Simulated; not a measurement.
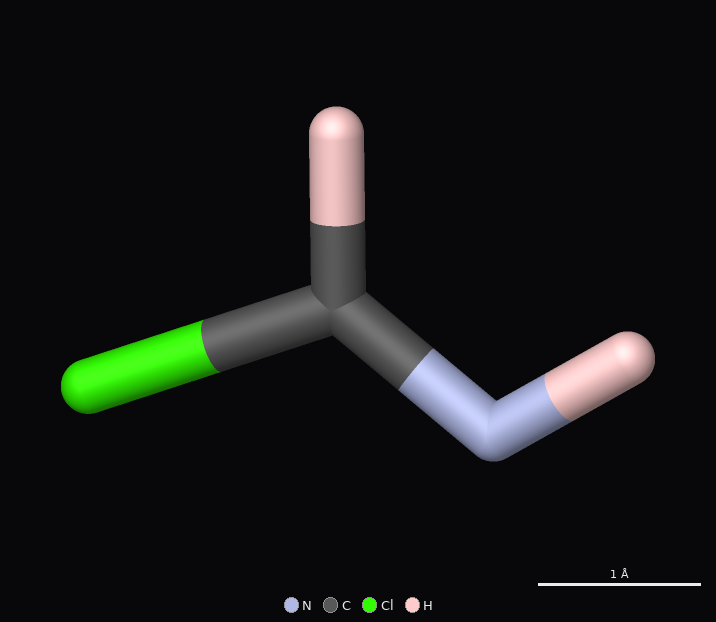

The picture shows the input geometry.

Input:

```yaml
crystal:
  periodic: [false, false, false]
  atoms:
    - {symbol: N, position_ang: [-0.754770, -0.588442, -0.272244]}
    - {symbol: C, position_ang: [0.240916, 0.066214, 0.096646]}
    - {symbol: Cl, position_ang: [1.513065, -0.680338, 0.999044]}
    - {symbol: H, position_ang: [-1.400563, 0.006384, -0.789179]}
    - {symbol: H, position_ang: [0.451252, 1.122581, -0.075569]}
basis:
  gaussian: {orbitals: def2-SVP}
hamiltonian: {xc: {name: revPBE}}
md: {timestep: 0.5 fs, n_steps: 20, ensemble: nvt_langevin, temperature: 700, initial_velocities: maxwell_boltzmann, friction: 0.01, seed: 661}
```

It was started with:

```sh
dft run in.yaml --threads 2 --pin off --events-out ev --progress --plain --max-ram 4352MiB
```

What the program printed (its end):

```
mean field -15072.62049274 eV, -553.9085865189 hartree, gradient 2.4e-5 eV, S^2 0.000000; 1 other end points of the search recorded, 0 dependent functions left out
the calculation of the forces begins
reference -15072.62052134 eV, -553.9085875701 hartree; 16, 16 occupied and 40, 40 virtual orbitals, 641 factors
md step    20: t =    10.00 fs  T =   478.6 K  F+E_penalty+E_count = -15072.62049274 eV  E_kin = 0.309295 eV  (27 SCF iters)
Total energy: -15072.62052134 eV, -553.9085875701 hartree
Atom 0 at    -0.791424    -0.591363    -0.194495 Å, force    -0.316286     0.853300     0.664533 eV/Å
Atom 1 at     0.233139     0.121847     0.077661 Å, force    -0.027950    -1.361254    -1.057501 eV/Å
Atom 2 at     1.535971    -0.683209     1.001190 Å, force    -0.145707     0.656171    -0.223426 eV/Å
Atom 3 at    -1.520085    -0.015044    -0.671577 Å, force     0.428905    -0.197819    -0.190428 eV/Å
Atom 4 at     0.525976     1.068778    -0.446193 Å, force     0.061038     0.049602     0.806822 eV/Å
Dipole moment:    -0.117013     0.446245    -0.253101 e Å
```

The calculation finished and met its thresholds.

Time and hardware: the run behind this (5 atoms in its input) needed 12 s (wall time) on 2 threads of Arm Neoverse V1. The host was shared, so the time is rough. The program was a development build.
